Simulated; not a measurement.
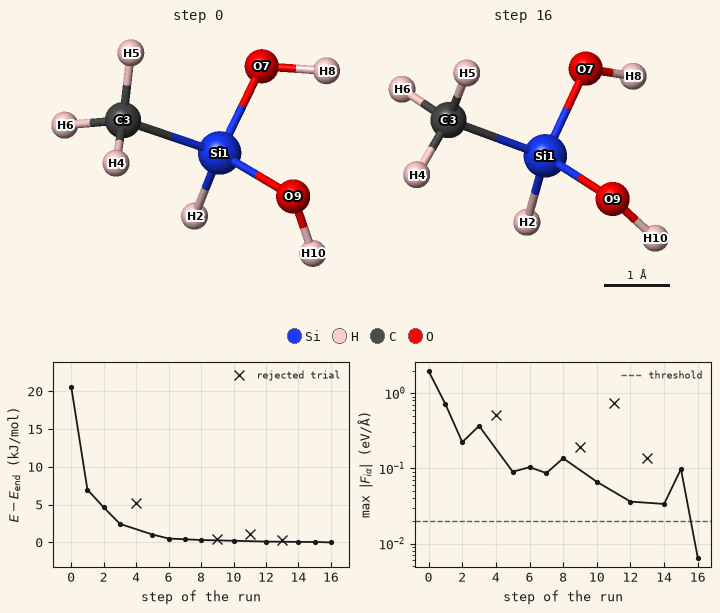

First and last geometry of a relaxation of CH6O2Si, with the history of the run. The picture is a ball-and-stick view, seen at a tilt.

The run prepares the start of a later molecular dynamics calculation, from a guessed geometry.

Computed with an electronic-structure code, RKS PBE0/def2-SVP.

The input:
```yaml
crystal:
  periodic: [false, false, false]
  atoms:
    - { symbol: Si, position_ang: [0.0, 0.0, 0.0] }
    - { symbol: H, position_ang: [0.0, 0.0, 1.46] }
    - { symbol: C, position_ang: [1.7634, 0.0, -0.6227] }
    - { symbol: H, position_ang: [2.1111, -1.0463, -0.7509] }
    - { symbol: H, position_ang: [1.8119, 0.5276, -1.5981] }
    - { symbol: H, position_ang: [2.4154, 0.5187, 0.1108] }
    - { symbol: O, position_ang: [-0.7913, 1.3709, -0.5594] }
    - { symbol: H, position_ang: [-1.7491, 1.1401, -0.7818] }
    - { symbol: O, position_ang: [-0.7913, -1.3709, -0.5594] }
    - { symbol: H, position_ang: [-1.2459, -1.8365, 0.2129] }
basis:
  gaussian: { orbitals: def2-SVP }
hamiltonian:
  xc: pbe0
relax:
  f_tol: 0.02
  max_steps: 40
```

Run as
```bash
dft run input.yaml --threads 1 --pin off --max-ram 2048MiB --backend cpu --events-out ev --progress --plain --runs-dir out
```

Question: Did the run converge, and what did it change?

Answer: It converged. After 12 accepted moves (16 points after the start) the energy has fallen by 20.6 kJ/mol. Largest force component: 2 eV/Å at the start, 0.0064 eV/Å at the end. The line search rejected the trial steps at points 4, 9, 11, 13 of the run, counted from 0. The largest moves after the best rigid fit, 0.59 Å, are those of H6 and H8. Largest moves by element: H 0.59 Å, O 0.18 Å, Si 0.08 Å, C 0.01 Å. Near-neighbour distances that change, for instance: O7–H8 1.010 → 0.961 Å, Si1–H2 1.460 → 1.500 Å, Si1–C3 1.870 → 1.851 Å, Si1–O7 1.679 → 1.665 Å. Bond angles that change, for instance: Si1–O7–H8 109.5° → 117.7°, Si1–O9–H10 109.5° → 117.4°, H2–Si1–C3 109.4° → 113.6°. Among other motions, groups turn about Si1–O7 by about 45°, Si1–C3 by about 30°, Si1–O9 by about 25°.

| step | E − E(0), kJ/mol | largest force component, eV/Å | note |
| --- | --- | --- | --- |
| 0 | 0.00 | 1.9652 |  |
| 1 | -13.65 | 0.7135 |  |
| 2 | -15.98 | 0.2232 |  |
| 3 | -18.17 | 0.3674 |  |
| 4 | -15.42 | 0.5082 | rejected |
| 5 | -19.58 | 0.0902 |  |
| 6 | -20.11 | 0.1037 |  |
| 7 | -20.21 | 0.0866 |  |
| 8 | -20.31 | 0.1363 |  |
| 9 | -20.21 | 0.1916 | rejected |
| 10 | -20.40 | 0.0663 |  |
| 11 | -19.47 | 0.7505 | rejected |
| 12 | -20.52 | 0.0362 |  |
| 13 | -20.36 | 0.1382 | rejected |
| 14 | -20.56 | 0.0337 |  |
| 15 | -20.57 | 0.0982 |  |
| 16 | -20.63 | 0.0064 |  |

Cost: the PBE0/def2-SVP relaxation behind this (10 atoms in its input) took 57 s of wall time on one thread of Arm Neoverse V1, with a peak memory of 0.17 GiB. The host was shared, so the time is rough. The program was a development build.
